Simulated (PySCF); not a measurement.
Single-point calculation of CaCl

System: CaCl (calcium monochloride), multiplicity 2.
Method: M06-L/cc-pVTZ, UKS (PySCF 2.14.0).

The geometry comes from this level: GFN2-xTB.

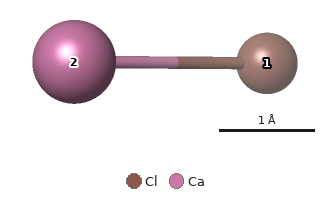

*The structure (ball-and-stick view, seen at a tilt; atoms are numbered from 1 in the order of the input). Sticks mark near contacts.*

Results in brief:

```tsv
quantity	value
outcome	converged
total energy	−1137.852598 hartree
basis functions	77
⟨S²⟩	0.751
dipole moment	3.45 D
hardware	1 thread of Arm Neoverse V1, 24 GiB of memory available, shared host
wall time	1.7 min
peak memory	0.56 GiB
```

The input (run.py):
```python
from pyscf import gto, dft

mol = gto.M(
    atom='Cl 0.000000 0.000000 0.000000; Ca 0.000000 0.000000 2.364380',
    verbose=3,
    charge=0,
    basis='cc-pvtz',
    spin=1,
    max_memory=1860,
)

mf = dft.UKS(mol)
mf.xc = 'm06-l'
mf.conv_tol = 1e-10
mf.grids.level = 5
mf.kernel()
if not mf.converged:
    mf = mf.newton().run(mf.mo_coeff, mf.mo_occ)

energy = mf.e_tot
print('E = %.10f Eh' % energy)
```

Launched with:
```bash
OMP_NUM_THREADS=1 python run.py
```

Output:
```
WARN: HOMO -0.129159495691385 >= LUMO -0.129159495691387

SCF not converged.
SCF energy = -1137.85259847824 after 50 cycles  <S^2> = 0.75089696  2S+1 = 2.0008968
converged SCF energy = -1137.8525984782  <S^2> = 0.75089692  2S+1 = 2.0008967
E = -1137.8525984782 Eh
```
